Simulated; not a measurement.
Run report: SiNH$_{4}$ (charge +1), geometry relaxation

The run: geometry relaxation of SiNH$_{4}$, charge +1. Method and program: PBE0/def2-SVP, RKS.

The geometry comes from this level: PBE0-D4/def2-TZVP. Figures and captions count atoms from 1; the log counts them from 0 in places.

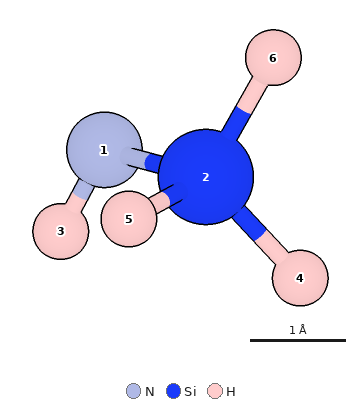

*The starting structure (ball-and-stick view, seen at a tilt; atoms are numbered from 1 in the order of the input).*

The input
```yaml
crystal:
  periodic: [false, false, false]
  atoms:
    - symbol: N
      position_ang: [0.592100, -0.835200, 0.909500]
    - symbol: Si
      position_ang: [-0.203700, 0.347600, -0.110000]
    - symbol: H
      position_ang: [0.922800, -1.640700, 0.372700]
    - symbol: H
      position_ang: [-1.310600, -0.282300, -0.885500]
    - symbol: H
      position_ang: [0.789500, 0.911800, -1.068900]
    - symbol: H
      position_ang: [-0.748100, 1.434800, 0.736200]
basis:
  gaussian:
    orbitals: def2-SVP
total_charge: 1
hamiltonian:
  xc: {name: PBE0}
relax: {}
```

Machine: 1 thread of Arm Neoverse V2, 112 GiB of memory available, shared host.

Run as:
```bash
dft run in.yaml --threads 1 --pin off --max-ram 3480MiB --events-out events.jsonl --progress --plain --runs-dir runs
```

What the program printed
```
The last accepted step is kept in runs//last_step.txt (removed where the run ends without a failure and the disk answers)
Functional definition: PBE0
  name "PBE0"
  parameter a = 0.25
  parameter kappa = 0.804
  parameter beta = 0.06672455060314922
  exchange = (1 - a)*pbe_x(kappa = kappa, mu = beta*pi^2/3) + a*exact_x
  correlation = pbe_c(beta = beta)
554 factors; integrals over basis functions are off by at most 2.3e-4 eV
mean field evaluation 1: about -9386.8403 eV, gradient 9.1e1 eV
mean field evaluation 2: about -9267.2817 eV, gradient 1.6e2 eV
mean field evaluation 4: about -9409.7690 eV, gradient 1.6e1 eV
mean field evaluation 8: about -9410.7266 eV, gradient 1.5e-1 eV
mean field evaluation 16: about -9410.7269 eV, gradient 2.0e-4 eV
mean field -9410.72687298 eV, -345.8378337623 hartree, gradient 1.7e-5 eV, S^2 0.000000; 0 other end points of the search recorded, 0 dependent functions left out
the calculation of the forces begins
reference -9410.72689349 eV, -345.8378345161 hartree; 12, 12 occupied and 40, 40 virtual orbitals, 554 factors
relax step   1: F+E_penalty+E_count = -9410.72687298 eV  Δ(F+E_penalty+E_count) = +0.000e0 eV  max|allowed force component| = 1.799e0 eV/Å  Δτ_max = 0.0000 Å  (30 SCF iters, accepted)
these checks for a lower state are left out or cut short: starts, cluster_reference, orbital_swaps, neighbouring_geometries, increment
554 factors; integrals over basis functions are off by at most 2.1e-4 eV
mean field -9411.02475176 eV, -345.8487806053 hartree, gradient 1.5e-5 eV, S^2 0.000000; 0 other end points of the search recorded, 0 dependent functions left out
[... from here on the field's lines of each further geometry are left out, up to the last ...]
relax step   2: F+E_penalty+E_count = -9411.02475176 eV  Δ(F+E_penalty+E_count) = -2.979e-1 eV  max|allowed force component| = 4.993e-1 eV/Å  Δτ_max = 0.1536 Å  (30 SCF iters, accepted)
relax step   3: F+E_penalty+E_count = -9411.14651827 eV  Δ(F+E_penalty+E_count) = -1.218e-1 eV  max|allowed force component| = 1.006e0 eV/Å  Δτ_max = 0.1956 Å  (31 SCF iters, accepted)
relax step   4: F+E_penalty+E_count = -9411.51688488 eV  Δ(F+E_penalty+E_count) = -3.704e-1 eV  max|allowed force component| = 1.903e0 eV/Å  Δτ_max = 0.1949 Å  (34 SCF iters, accepted)
relax step   5: F+E_penalty+E_count = -9412.06034845 eV  Δ(F+E_penalty+E_count) = -5.435e-1 eV  max|allowed force component| = 3.090e0 eV/Å  Δτ_max = 0.1953 Å  (28 SCF iters, accepted)
relax step   6: F+E_penalty+E_count = -9412.95364531 eV  Δ(F+E_penalty+E_count) = -8.933e-1 eV  max|allowed force component| = 3.020e0 eV/Å  Δτ_max = 0.1962 Å  (27 SCF iters, accepted)
relax step   7: F+E_penalty+E_count = -9414.03551104 eV  Δ(F+E_penalty+E_count) = -1.082e0 eV  max|allowed force component| = 3.285e0 eV/Å  Δτ_max = 0.1960 Å  (27 SCF iters, accepted)
relax step   8: F+E_penalty+E_count = -9414.58897860 eV  Δ(F+E_penalty+E_count) = -5.535e-1 eV  max|allowed force component| = 4.238e0 eV/Å  Δτ_max = 0.1950 Å  (27 SCF iters, accepted)
relax step   9: F+E_penalty+E_count = -9415.13491953 eV  Δ(F+E_penalty+E_count) = -5.459e-1 eV  max|allowed force component| = 2.128e0 eV/Å  Δτ_max = 0.1946 Å  (27 SCF iters, accepted)
relax step  10: F+E_penalty+E_count = -9415.43778348 eV  Δ(F+E_penalty+E_count) = -3.029e-1 eV  max|allowed force component| = 2.512e0 eV/Å  Δτ_max = 0.2000 Å  (25 SCF iters, accepted)
relax step  11: F+E_penalty+E_count = -9415.77190113 eV  Δ(F+E_penalty+E_count) = -3.341e-1 eV  max|allowed force component| = 2.279e0 eV/Å  Δτ_max = 0.1948 Å  (26 SCF iters, accepted)
relax step  12: F+E_penalty+E_count = -9416.17271408 eV  Δ(F+E_penalty+E_count) = -4.008e-1 eV  max|allowed force component| = 1.112e0 eV/Å  Δτ_max = 0.2000 Å  (24 SCF iters, accepted)
relax step  13: F+E_penalty+E_count = -9416.38608176 eV  Δ(F+E_penalty+E_count) = -2.134e-1 eV  max|allowed force component| = 5.471e-1 eV/Å  Δτ_max = 0.2000 Å  (24 SCF iters, accepted)
relax step  14: F+E_penalty+E_count = -9416.41309886 eV  Δ(F+E_penalty+E_count) = -2.702e-2 eV  max|allowed force component| = 5.960e-2 eV/Å  Δτ_max = 0.0902 Å  (22 SCF iters, accepted)
relax step  15: F+E_penalty+E_count = -9416.41389667 eV  Δ(F+E_penalty+E_count) = -7.978e-4 eV  max|allowed force component| = 2.283e-2 eV/Å  Δτ_max = 0.0270 Å  (21 SCF iters, accepted)
the calculation of the forces begins
reference -9416.41409211 eV, -346.0468352102 hartree; 12, 12 occupied and 40, 40 virtual orbitals, 555 factors
relax step  16: F+E_penalty+E_count = -9416.41407158 eV  Δ(F+E_penalty+E_count) = -1.749e-4 eV  max|allowed force component| = 5.130e-3 eV/Å  Δτ_max = 0.0093 Å  (21 SCF iters, accepted)
555 factors; integrals over basis functions are off by at most 1.1e-3 eV
mean field evaluation 128: about -9416.4141 eV, gradient 4.3e-5 eV
```

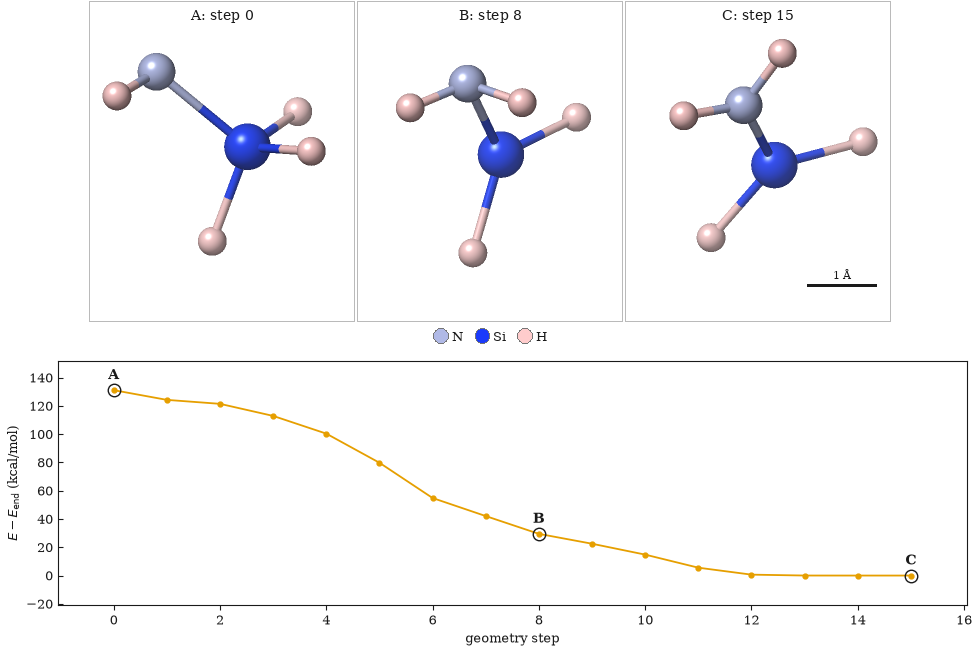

*Frames of the relaxation (ball-and-stick view, seen at a tilt) above the curves, on which the letters mark them (the first geometry is step 0 here and step 1 in the log).*

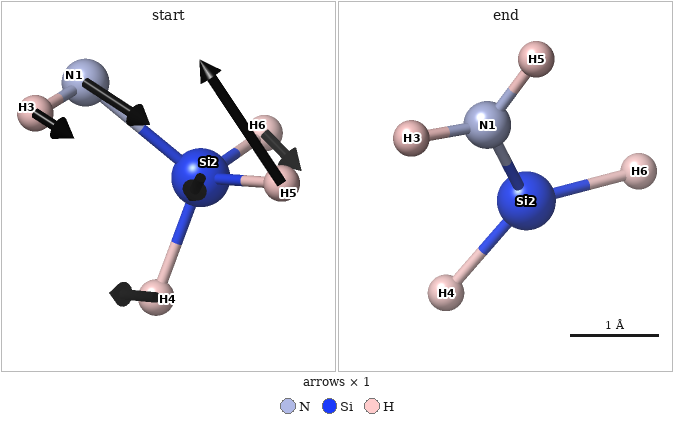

*Before (left) and after (right) the relaxation, at one scale (ball-and-stick view, seen at a tilt). The black arrows give the displacements, at true length.*

H5 moves most after the best rigid fit: 1.71 Å. Largest moves by element: H 1.71 Å, N 1.03 Å, Si 0.52 Å. Among the contacts that change: N1–H5 2.647 → 1.021 Å, Si2–H5 1.491 → 2.374 Å, N1–Si2 1.753 → 1.649 Å, Si2–H4 1.491 → 1.473 Å. New bonds form: N1–H5 (2.65 → 1.02 Å). Bonds break: Si2–H5 (1.49 → 2.37 Å). Among the angles that change: H4–Si2–H6 109.5° → 125.2°, Si2–N1–H3 111.9° → 123.8°, N1–Si2–H6 109.3° → 117.4°. Over 15 geometry steps the energy falls by 131.1 kcal/mol. The largest force component goes from 1.8 to 0.0051 eV/Å. (Atoms are counted from 1 in the order of the input.)

```
mean field -9416.41407158 eV, -346.0468344557 hartree, gradient 1.3e-5 eV, S^2 0.000000; 1 other end points of the search recorded, 0 dependent functions left out
the calculation of the forces begins
reference -9416.41409211 eV, -346.0468352102 hartree; 12, 12 occupied and 40, 40 virtual orbitals, 555 factors
Total energy: -9416.41409211 eV, -346.0468352102 hartree
Atom 0 at     0.780992    -0.387231     0.015723 Å, force     0.003928     0.005130     0.002720 eV/Å
Atom 1 at    -0.701034     0.334376    -0.028821 Å, force    -0.003485    -0.003573    -0.002256 eV/Å
Atom 2 at     0.956505    -1.342753    -0.298462 Å, force     0.000290    -0.002709     0.000030 eV/Å
Atom 3 at    -1.824448    -0.460245    -0.553967 Å, force    -0.000954     0.001482    -0.000187 eV/Å
Atom 4 at     1.625897     0.071073     0.360444 Å, force    -0.001555    -0.000485    -0.001429 eV/Å
Atom 5 at    -0.795912     1.720780     0.459083 Å, force     0.001775     0.000155     0.001121 eV/Å
Dipole moment:    -0.026973     0.013484    -0.000668 e Å
```

Trajectory as extended XYZ (Å, eV, eV/Å), 16 frames, from step=1 to step=16
```
6
Properties=species:S:1:pos:R:3:forces:R:3 step=1 energy=-9410.72687
N     0.5921   -0.8352    0.9095    0.0541   0.2259  -0.0939
Si   -0.2037    0.3476   -0.1100   -1.2906   1.7994   1.1603
H     0.9228   -1.6407    0.3727    0.3688  -0.8575  -0.2260
H    -1.3106   -0.2823   -0.8855   -0.0272  -0.7613  -0.4279
H     0.7895    0.9118   -1.0689    0.7407  -0.3073  -0.4516
H    -0.7481    1.4348    0.7362    0.1542  -0.0992   0.0391
6
Properties=species:S:1:pos:R:3:forces:R:3 step=2 energy=-9411.02475
N     0.6171   -0.7946    0.8531   -0.0300   0.2640  -0.3751
Si   -0.2723    0.4449   -0.0429   -0.4993  -0.2336   0.0804
H     0.8704   -1.6383    0.2976    0.0797   0.0387   0.0016
H    -1.2204   -0.4033   -0.9141    0.2197   0.2234   0.1991
H     0.8270    0.7977   -1.0608    0.1685  -0.2521   0.1609
H    -0.7797    1.5295    0.8211    0.0613  -0.0404  -0.0669
6
Properties=species:S:1:pos:R:3:forces:R:3 step=3 energy=-9411.14652
N     0.6157   -0.7692    0.8140    0.4719   0.6218  -0.7635
Si   -0.3497    0.4555   -0.0217   -0.4576  -1.0063  -0.0113
H     0.9445   -1.5702    0.2223   -0.3380   0.1461   0.2330
H    -1.2612   -0.3944   -0.9182    0.1659   0.5054   0.1457
H     0.8863    0.6367   -0.9668    0.1368  -0.2578   0.4738
H    -0.7936    1.5776    0.8245    0.0210  -0.0093  -0.0777
6
Properties=species:S:1:pos:R:3:forces:R:3 step=4 energy=-9411.51688
N     0.7694   -0.6674    0.7506   -0.1132   0.3361  -1.9027
Si   -0.4086    0.4273   -0.0119   -0.7011  -1.5162   0.3227
H     0.8707   -1.6008    0.2205   -0.0469   1.1452   0.6234
H    -1.2864   -0.3779   -0.9544    0.0884   0.6183   0.2792
H     0.9068    0.5766   -0.8668    0.6716  -0.6919   0.7514
H    -0.8099    1.5782    0.8160    0.1012   0.1086  -0.0739
6
Properties=species:S:1:pos:R:3:forces:R:3 step=5 energy=-9412.06035
N     0.8895   -0.5700    0.6702   -1.7379   0.2489  -3.0901
Si   -0.4928    0.3855   -0.0070    0.2382  -1.4931   1.3200
H     0.8581   -1.5810    0.1986    0.4067   2.2004   0.6744
H    -1.3498   -0.3452   -0.9862   -0.0671   0.3279   0.1650
H     0.9465    0.4597   -0.7154    1.1080  -1.3596   1.1536
H    -0.8095    1.5871    0.7938    0.0521   0.0755  -0.2229
6
Properties=species:S:1:pos:R:3:forces:R:3 step=6 energy=-9412.95364
N     0.9299   -0.5286    0.5819   -2.6152   2.8478  -3.0203
Si   -0.5581    0.3652    0.0069    0.9155  -1.6888   1.8517
H     0.8777   -1.4938    0.1678    0.3949   0.5903  -0.2818
H    -1.3933   -0.3330   -0.9989   -0.1865   0.2658   0.0369
H     0.9937    0.3217   -0.5842    1.4848  -2.0479   1.7528
H    -0.8079    1.6044    0.7806    0.0066   0.0327  -0.3393
6
Properties=species:S:1:pos:R:3:forces:R:3 step=7 energy=-9414.03551
N     0.9533   -0.4576    0.4916   -3.2854   2.1877  -2.4918
Si   -0.6208    0.3444    0.0356    1.4108  -1.5470   1.8810
H     0.8952   -1.4352    0.1255    0.3659   0.5236  -0.1030
H    -1.4257   -0.3198   -1.0038   -0.3967   0.1772  -0.0347
H     1.0505    0.1848   -0.4560    2.0659  -1.4168   1.0788
H    -0.8105    1.6195    0.7611   -0.1605   0.0752  -0.3303
6
Properties=species:S:1:pos:R:3:forces:R:3 step=8 energy=-9414.58898
N     0.9237   -0.3923    0.4010   -4.2379  -2.1779   2.3931
Si   -0.6736    0.3067    0.0920    1.6468  -0.6974   0.5472
H     0.9036   -1.3926    0.0990    0.3113   0.6152   0.3030
H    -1.4774   -0.3011   -0.9972   -0.4743   0.0698   0.3493
H     1.1992    0.0871   -0.3763    3.0934   2.2182  -3.4690
H    -0.8335    1.6281    0.7356   -0.3392  -0.0279  -0.1235
6
Properties=species:S:1:pos:R:3:forces:R:3 step=9 energy=-9415.13492
N     0.8606   -0.4162    0.3991   -0.6490   1.5117  -2.1276
Si   -0.6862    0.2814    0.1107    1.1285  -0.0177  -0.1452
H     0.8981   -1.3809    0.0843    0.1657  -0.5945   0.0437
H    -1.5496   -0.2858   -0.9561   -0.3914  -0.1033   0.4550
H     1.3917    0.1121   -0.3909   -0.0716  -0.6480   1.8101
H    -0.8725    1.6253    0.7069   -0.1822  -0.1482  -0.0361
6
Properties=species:S:1:pos:R:3:forces:R:3 step=10 energy=-9415.43778
N     0.8184   -0.4345    0.3800    0.1019   1.6376  -2.5120
Si   -0.6866    0.2987    0.0472    0.6723  -0.1119   0.2123
H     0.8840   -1.3651   -0.0265    0.1458  -0.5214   0.1403
H    -1.6511   -0.3604   -0.8783   -0.1520   0.0428   0.4704
H     1.5047    0.1533   -0.2311   -0.6057  -0.9001   1.9229
H    -0.8274    1.6440    0.6626   -0.1623  -0.1469  -0.2339
6
Properties=species:S:1:pos:R:3:forces:R:3 step=11 energy=-9415.77190
N     0.7807   -0.4179    0.2990    1.9475   0.6527  -2.2792
Si   -0.6938    0.2964    0.0300   -0.4393   0.4256  -0.1428
H     0.8901   -1.3638   -0.0921    0.0221   0.0428   0.3139
H    -1.7418   -0.3804   -0.8101    0.1848   0.0647   0.6114
H     1.6370    0.1470   -0.0883   -1.6186  -1.0403   1.7061
H    -0.8302    1.6546    0.6155   -0.0965  -0.1456  -0.2095
6
Properties=species:S:1:pos:R:3:forces:R:3 step=12 energy=-9416.17271
N     0.7881   -0.4320    0.1753    0.4393   1.0809  -0.8634
Si   -0.6831    0.3191    0.0163   -0.0646  -0.1784  -0.1463
H     0.8693   -1.3837   -0.1908    0.4387   0.0663   0.0907
H    -1.7546   -0.4106   -0.6959   -0.0391  -0.0635   0.3002
H     1.6557    0.1648    0.1100   -0.8122  -1.1125   0.6005
H    -0.8334    1.6784    0.5391    0.0378   0.2072   0.0184
6
Properties=species:S:1:pos:R:3:forces:R:3 step=13 energy=-9416.38608
N     0.7720   -0.4065    0.0779    0.3241   0.5471  -0.2215
Si   -0.7079    0.3292   -0.0102    0.2608  -0.1127  -0.0335
H     0.9459   -1.3407   -0.2862    0.0000  -0.2062   0.0235
H    -1.8151   -0.4451   -0.5891   -0.0641  -0.0751   0.0636
H     1.6547    0.0864    0.2941   -0.5153  -0.2592   0.1147
H    -0.8076    1.7127    0.4675   -0.0054   0.1061   0.0533
6
Properties=species:S:1:pos:R:3:forces:R:3 step=14 energy=-9416.41310
N     0.7822   -0.3842    0.0134    0.0535  -0.0339   0.0292
Si   -0.6999    0.3334   -0.0246   -0.0596   0.0355  -0.0363
H     0.9546   -1.3358   -0.3132    0.0105  -0.0228   0.0158
H    -1.8233   -0.4639   -0.5449   -0.0012  -0.0027  -0.0094
H     1.6261    0.0622    0.3761   -0.0051   0.0150  -0.0335
H    -0.7976    1.7243    0.4471    0.0019   0.0089   0.0342
6
Properties=species:S:1:pos:R:3:forces:R:3 step=15 energy=-9416.41390
N     0.7813   -0.3871    0.0163   -0.0116   0.0052  -0.0036
Si   -0.7017    0.3340   -0.0291    0.0228  -0.0038   0.0041
H     0.9549   -1.3456   -0.2903    0.0040   0.0076  -0.0102
H    -1.8243   -0.4582   -0.5594   -0.0014  -0.0037   0.0081
H     1.6283    0.0743    0.3521   -0.0142  -0.0075   0.0105
H    -0.7965    1.7185    0.4644    0.0003   0.0021  -0.0088
6
Properties=species:S:1:pos:R:3:forces:R:3 step=16 energy=-9416.41407
N     0.7810   -0.3872    0.0157    0.0039   0.0051   0.0027
Si   -0.7010    0.3344   -0.0288   -0.0035  -0.0036  -0.0023
H     0.9565   -1.3428   -0.2985    0.0003  -0.0027   0.0000
H    -1.8244   -0.4602   -0.5540   -0.0010   0.0015  -0.0002
H     1.6259    0.0711    0.3604   -0.0016  -0.0005  -0.0014
H    -0.7959    1.7208    0.4591    0.0018   0.0002   0.0011
```

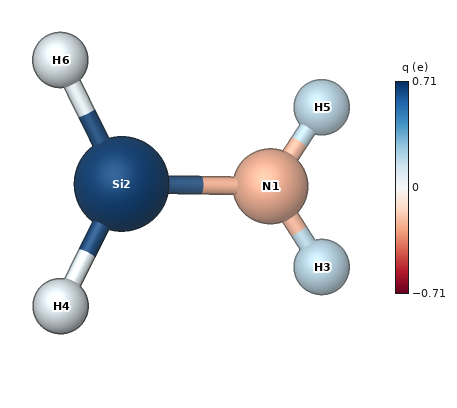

*Mulliken charges, as the colour of each atom (ball-and-stick view, seen at a tilt; atoms are numbered from 1 in the order of the input).*

By element: N −0.28, Si +0.67 and H +0.08 to +0.23 e.

Summary

| quantity | value |
| --- | --- |
| outcome | converged |
| total energy | −346.046835 hartree |
| basis functions | 52 |
| largest force | 0.007 eV/Å |
| SCF solution under orbital rotations | stable |
| wall time | 18 s |
| peak memory | 0.1 GiB |
